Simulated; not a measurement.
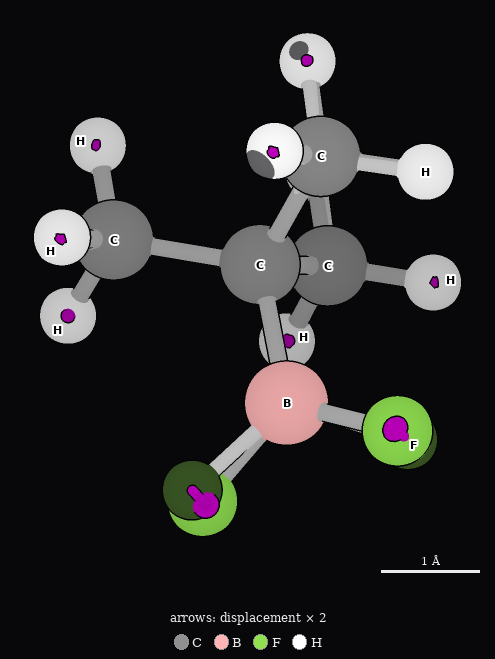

This is a relaxation of C$_{4}$H$_{9}$BF$_{2}$. The starting structure is drawn faded, the final one solid; purple arrows show the displacements, magnified 2 times. The two geometries are superimposed by the best rigid fit.

Style: ball-and-stick. Shown face on.

The start comes from PBE-D4/def2-SVP.

Theory: RKS PBE0-D4/def2-TZVP.

The input:
```yaml
crystal:
  periodic: [false, false, false]
  atoms:
    - {symbol: C, position_ang: [0.308973, 0.786078, 1.263930]}
    - {symbol: C, position_ang: [0.019971, 0.037262, -0.056794]}
    - {symbol: C, position_ang: [1.121289, -1.000981, -0.332960]}
    - {symbol: C, position_ang: [-1.359148, -0.658943, 0.040565]}
    - {symbol: B, position_ang: [-0.079547, 1.097394, -1.224450]}
    - {symbol: F, position_ang: [-0.916591, 2.136571, -1.146496]}
    - {symbol: F, position_ang: [0.638973, 1.018512, -2.348139]}
    - {symbol: H, position_ang: [0.334164, 0.071082, 2.114718]}
    - {symbol: H, position_ang: [-0.469892, 1.543973, 1.483515]}
    - {symbol: H, position_ang: [1.290376, 1.304061, 1.237746]}
    - {symbol: H, position_ang: [0.940539, -1.546508, -1.281103]}
    - {symbol: H, position_ang: [1.168881, -1.751342, 0.484996]}
    - {symbol: H, position_ang: [2.119782, -0.524775, -0.410341]}
    - {symbol: H, position_ang: [-1.609948, -1.210964, -0.889319]}
    - {symbol: H, position_ang: [-1.359188, -1.394536, 0.874314]}
    - {symbol: H, position_ang: [-2.171633, 0.070416, 0.234119]}
basis:
  gaussian: {orbitals: def2-TZVP}
hamiltonian: {xc: pbe0, dispersion: d4}
relax: {f_tol: 0.005, max_steps: 150}
```

Command:
```bash
dft run in.yaml --threads 4 --pin off --events-out ev --progress --plain --max-ram 11315MiB
```

> What happened in the run?

The atom that moves furthest after the best rigid fit is F7 (0.40 Å). Largest moves by element: F 0.40 Å, H 0.06 Å, C 0.04 Å, B 0.01 Å. Some distances before and after: C1–H10 1.110 → 1.093 Å, C1–C2 1.545 → 1.529 Å, B5–F6 1.337 → 1.324 Å, C2–C3 1.539 → 1.527 Å. Among the angles between lasting bonds that change: C1–C2–B5 108.6° → 110.9°. The energy falls by 0.058 eV in 23 accepted moves (26 points after the start). Largest force component: 0.52 eV/Å at the start, 0.0034 eV/Å at the end. The line search rejected the trial steps at points 4, 11, 12 of the run, counted from 0. The forces were under the threshold at step 6 (counted from 0), but the run went on from there.

Cost: a run of the PBE0-D4/def2-TZVP relaxation behind this (16 atoms in its input) needed 2.7 min (wall time) on 4 threads of Arm Neoverse V1. The host was shared, so the time is rough. The program was a development build.
